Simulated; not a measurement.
Single-point calculation, with input and output: TlHg2

- system: TlHg2 (Fd-3m, 6 atoms in the cell)
- method: DFT, PBE, plane waves, PAW, no spin polarisation

The structure was made by swapping elements on the sites of another compound; it need not be a known phase.

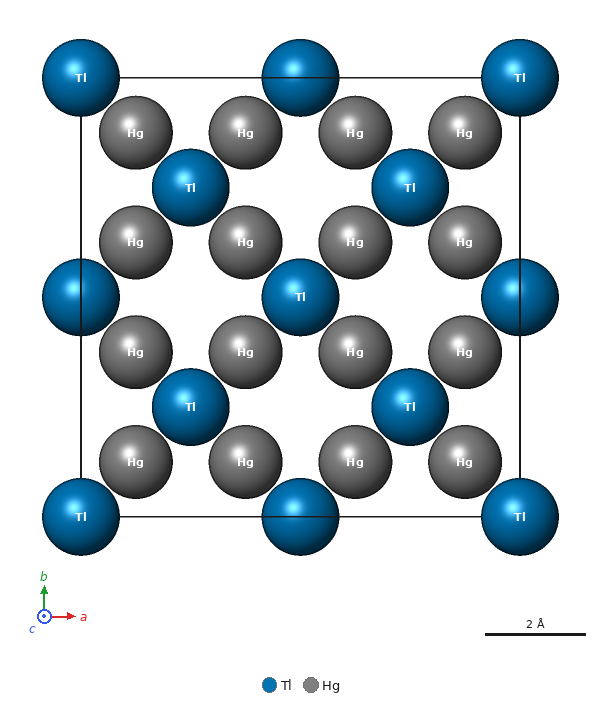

Fig. 1: The structure (spheres-only view of the cell 4 times as large as that of the calculation, set on its symmetry axes, along the c axis).

**Summary**

```csv
quantity,value
outcome,converged
space group (tolerance 0.01 Å),Fd-3m (227)
electrons treated,106
free energy,−78142.0484 eV
Fermi energy,11.186 eV
gap on the k-point mesh,none (metallic)
pressure,0.12 GPa
largest force (length of the vector),under 0.001 eV/Å
hardware,"1 thread of Arm Neoverse V1, 24 GiB of memory available, shared host"
wall time,9 s
peak memory,0.47 GiB
```

**Remarks**

Settings chosen away from the usual ones: kpoints.mp_grid.grid set to [6, 6, 6] (from [8, 8, 8]). These settings are looser than, or depart from, a standard set-up, so the numbers are not reference values for this system. Spin–orbit coupling is left out, which matters for Hg and Tl.

**Input file**
```yaml
crystal:
  lattice:
    - [0.0, 4.4269715443, 4.4269715443]
    - [4.4269715443, 0.0, 4.4269715443]
    - [4.4269715443, 4.4269715443, 0.0]
  atoms:
    - { symbol: Tl, position: [0.0, 0.0, 0.0] }
    - { symbol: Tl, position: [0.25, 0.25, 0.25] }
    - { symbol: Hg, position: [0.625, 0.625, 0.625] }
    - { symbol: Hg, position: [0.125, 0.625, 0.625] }
    - { symbol: Hg, position: [0.625, 0.625, 0.125] }
    - { symbol: Hg, position: [0.625, 0.125, 0.625] }
basis:
  ecutwfc: 420
kpoints:
  mp_grid: { grid: [6, 6, 6] }
hamiltonian:
  xc: pbe
scf:
  occupations: { method: gaussian, width: 0.1 }
output:
  forces: true
  eigenvalues: true
  stress: true
```

Run as:
```bash
dft run input.yaml --threads 1 --pin off --max-ram 2560MiB --backend cpu --events-out ev --progress --plain --runs-dir out
```

**What the program printed**
```
Engine: dft, aarch64-unknown-linux-gnu
Pseudopotentials: kind: paw
Pseudopotential: Tl, paw, valence charge 13, recommended cutoff 420 eV (normal), Tl.paw
Pseudopotential: Hg, paw, valence charge 20, recommended cutoff 420 eV (normal), Hg.paw
Functional definition: PBE
  parameter kappa = 0.804
  parameter beta = 0.06672455060314922
  exchange = pbe_x(kappa = kappa, mu = beta*pi^2/3)
  correlation = pbe_c(beta = beta)
Crystal: 6 atoms, lattice volume = 173.520 Å³
Basis set: ecut = 420 eV, 3383 PW (Γ), exchange–correlation on 90×90×90 points (8 copies of the dense FFT grid, shifted against one another)
Bands: 64, of which v1, the nominal top of the filled ones, is band 53 counted from 1 (52 counted from 0)
Symmetry: 48 space group operations
Space group: Fd-3m (ITA 227), of the structure as read, at distance tolerance 5.6e-5 Å
k-points: 16 of 216
Non-local potential: Tl, projectors of the file, l = 0: 2, l = 1: 2, l = 2: 2, l = 3: 1
Non-local potential: Hg, projectors of the file, l = 0: 3, l = 1: 2, l = 2: 2, l = 3: 1
PAW form: soft (Blöchl's): semilocal exchange-correlation on the pseudo side does not see the compensation charge
PAW one-centre angular grid: Tl, 590 points (default); XC on 64 Gauss nodes
PAW one-centre angular grid: Hg, 590 points (default); XC on 64 Gauss nodes
Initial density: superposition of atomic densities (neutral atoms: chi_scale 0, normalization atom), corrected by the library's trained network
Initial wavefunctions: pseudopotential atomic-orbital guess
Functional: x = pbe(κ = 0.804, μ = 0.2195149727645171), c = pbe(β = 0.06672455060314922)
SCF iter   1: F=—  HF=-78142.044950 eV  |F-HF|=—  |Δ(HF+E_count)|=         —  Δρ=9.16e-4  dr2=1.89e-3  ethr=1.77e-3  ⟨swp⟩=6.5  Hψ=3550  notcnv=0  defer=7
preconditioner: auto → Kerker (q_TF=auto, 2.513 Å⁻¹)  [metal: Δε(μ)=0.034 eV  Ē_g=11.106 eV  σ=0.100 eV  W_gap=0.19  n_scr=58 (ndim 8)  ℏωp=24.2 eV  f_vac=0.000  D(μ)=4.27/eV (n_scr^D=26)]
SCF iter   2: F=—  HF=-78142.048357 eV  |F-HF|=—  |Δ(HF+E_count)|=   3.41e-3  Δρ=6.25e-4  dr2=1.03e-3  ethr=1.79e-6  ⟨swp⟩=3.0  Hψ=2449  notcnv=0  defer=8
SCF iter   3: F=—  HF=-78142.048248 eV  |F-HF|=—  |Δ(HF+E_count)|=   1.09e-4  Δρ=2.08e-4  dr2=9.43e-5  ethr=9.72e-7  ⟨swp⟩=2.2  Hψ=1540  notcnv=0  defer=8
SCF iter   4: F=—  HF=-78142.048391 eV  |F-HF|=—  |Δ(HF+E_count)|=   1.43e-4  Δρ=1.15e-4  dr2=2.12e-5  ethr=8.90e-8  ⟨swp⟩=2.5  Hψ=1555  notcnv=0  defer=8
SCF iter   5: F=—  HF=-78142.048393 eV  |F-HF|=—  |Δ(HF+E_count)|=   2.65e-6  Δρ=1.99e-5  dr2=7.84e-7  ethr=2.00e-8  ⟨swp⟩=2.1  Hψ=1374  notcnv=0  defer=8
SCF iter   6: F=-78142.048394 eV  HF=-78142.048394 eV  |F-HF|=2.19e-8  |Δ(HF+E_count)|=   4.36e-7  Δρ=7.08e-6  dr2=9.92e-8  ethr=9.43e-11  ⟨swp⟩=8.1  Hψ=4835  notcnv=0
SCF 1 converged in 6 iterations: F = -78142.048394 eV  dr2 = 9.92e-8
  greatest PAW one-centre occupation: 1.000 electrons in one spin orbital (limit 2), on the Hg atom at site 4 (counted from 0), in its partial waves of l = 0
```

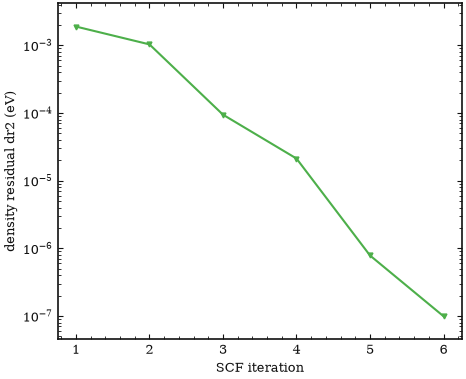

Fig. 2: Convergence of the self-consistent field: density residual dr2 against the SCF iteration. The residual falls at every step.

```
SCF converged after 6 iterations
Free energy (F): -78142.048394 eV
Harris-Foulkes:  -78142.048394 eV  (|F-HF|=2.19e-8)
Internal energy: -78142.026972 eV  (E = F + TS)
E sigma→0 (E₀):  -78142.037683 eV
Entropy (-TS):   -0.021422 eV (-3.570 meV/atom)
Fermi energy:    11.186071 eV
--- Per-component energies (eV) ---
  E_band       = -1807.641378
  E_kinetic    = 3080.780938
  E_local      = -14147.728261  (includes V_loc(G=0)·N_el)
  E_nonlocal   = 923.325933
  E_hartree    = 5990.783878
  E_xc         = -1343.455968
  E_vxc        = -1333.224192  (∫ρ·V_xc dr)
  E_paw        = -60105.301153  (= ΣΔE_a)
  E_vpaw       = -2312.369848  (= ΣTr[D̂ρ^β])
  E_aug_tail   = 0.003779  (compensation charges beyond the density's cutoff)
  E_ewald      = -12540.436118
  E_smearing   = -0.021422  (= −TS)
  E_closure    = -0.000000  (closes the sum)
  Σ components = -78142.048394   (vs F -78142.048394, Δ=0.00e0)
--- Forces (eV/Å), atoms counted from 1 ---
  atom   1  Tl     0.00000000    -0.00000000     0.00000000
  atom   2  Tl    -0.00000000    -0.00000000    -0.00000000
  atom   3  Hg     0.00000000    -0.00000000    -0.00000000
  atom   4  Hg     0.00000000    -0.00000000    -0.00000000
  atom   5  Hg     0.00000000    -0.00000000    -0.00000000
  atom   6  Hg     0.00000000    -0.00000000    -0.00000000
  max |Σ_I F_I| component: 6.94e-18 eV/Å
--- Stress (GPa, compression-positive) ---
        0.124760       0.000000      -0.000000
        0.000000       0.124760       0.000000
        0.000000       0.000000       0.124760
  P = ⅓ Tr σ = 0.1248 GPa (1.248 kbar)
--- Band table (eV; the first three rows and the last of 16) ---
  k-point 0: bands = ["-103.6785", "-103.6773", "-103.6773", "-103.6773", "-52.1566", "-52.1313", "-52.1313", "-52.1313", "-52.1223", "-52.1223", "-52.1077", "-52.1077", "-52.1077", "-52.1075", "-52.1075", "-52.1075", "-0.3404", "-0.3404", "-0.3404", "-0.3290", "-0.3290", "-0.2251", "-0.2251", "-0.2245", "-0.2245", "-0.2245", "2.3057", "3.0427", "3.5248", "3.5248", "3.5248", "3.7602", "3.7602", "4.0306", "4.0306", "4.0306", "4.7344", "4.7344", "4.7344", "4.8122", "4.8122", "4.8765", "4.8765", "4.8765", "5.4324", "5.4324", "5.4324", "6.6109", "7.5346", "10.1760", "10.1760", "10.1760", "10.3274", "10.5493", "10.5493", "10.5493", "12.7317", "12.7317", "12.7317", "13.1695", "13.1695", "18.1923", "18.1923", "18.1923"]
  k-point 1: bands = ["-103.6785", "-103.6774", "-103.6773", "-103.6773", "-52.1548", "-52.1310", "-52.1306", "-52.1306", "-52.1218", "-52.1218", "-52.1097", "-52.1089", "-52.1089", "-52.1077", "-52.1076", "-52.1076", "-0.3483", "-0.3483", "-0.3363", "-0.3192", "-0.3192", "-0.2371", "-0.2371", "-0.2311", "-0.2148", "-0.2148", "2.4676", "3.1332", "3.5491", "3.5831", "3.5831", "3.8017", "3.8017", "3.9953", "4.0792", "4.0792", "4.7000", "4.7000", "4.7325", "4.7736", "4.7868", "4.7868", "4.8729", "4.8729", "5.2979", "5.2979", "5.4324", "6.5016", "7.1607", "8.7205", "9.7731", "9.7731", "10.5302", "11.0407", "11.0407", "11.9964", "11.9964", "12.5574", "13.4586", "14.4813", "14.4813", "17.1015", "17.8577", "17.8577"]
  k-point 2: bands = ["-103.6783", "-103.6775", "-103.6773", "-103.6773", "-52.1507", "-52.1298", "-52.1291", "-52.1291", "-52.1200", "-52.1200", "-52.1150", "-52.1122", "-52.1122", "-52.1077", "-52.1076", "-52.1076", "-0.3503", "-0.3503", "-0.3351", "-0.3154", "-0.3154", "-0.2438", "-0.2438", "-0.2375", "-0.2109", "-0.2109", "2.8590", "3.3998", "3.6451", "3.6674", "3.6674", "3.9401", "3.9795", "3.9795", "4.2227", "4.2227", "4.5109", "4.5613", "4.5613", "4.7287", "4.7468", "4.7468", "4.8619", "4.8619", "4.9861", "4.9861", "5.4324", "5.6179", "6.8810", "7.9459", "9.5477", "9.5477", "10.5963", "10.5963", "11.1949", "12.8457", "12.8457", "14.5550", "15.1589", "15.6573", "15.9091", "15.9091", "16.7073", "16.7073"]
  k-point 15: bands = ["-103.6779", "-103.6779", "-103.6773", "-103.6773", "-52.1393", "-52.1393", "-52.1239", "-52.1239", "-52.1189", "-52.1189", "-52.1168", "-52.1168", "-52.1125", "-52.1125", "-52.1090", "-52.1090", "-0.3647", "-0.3647", "-0.3103", "-0.3103", "-0.2807", "-0.2807", "-0.2594", "-0.2594", "-0.1953", "-0.1953", "3.5876", "3.5876", "3.8424", "3.8424", "3.9395", "3.9395", "4.1518", "4.1518", "4.2985", "4.2985", "4.4336", "4.4336", "4.5434", "4.5434", "4.6766", "4.6766", "4.7322", "4.7322", "4.8982", "4.8982", "5.3245", "5.3245", "5.9705", "5.9705", "8.8929", "8.8929", "11.6048", "11.6048", "13.7672", "13.7672", "14.9108", "14.9108", "15.1741", "15.1741", "16.0055", "16.0055", "17.3713", "17.3713"]
```
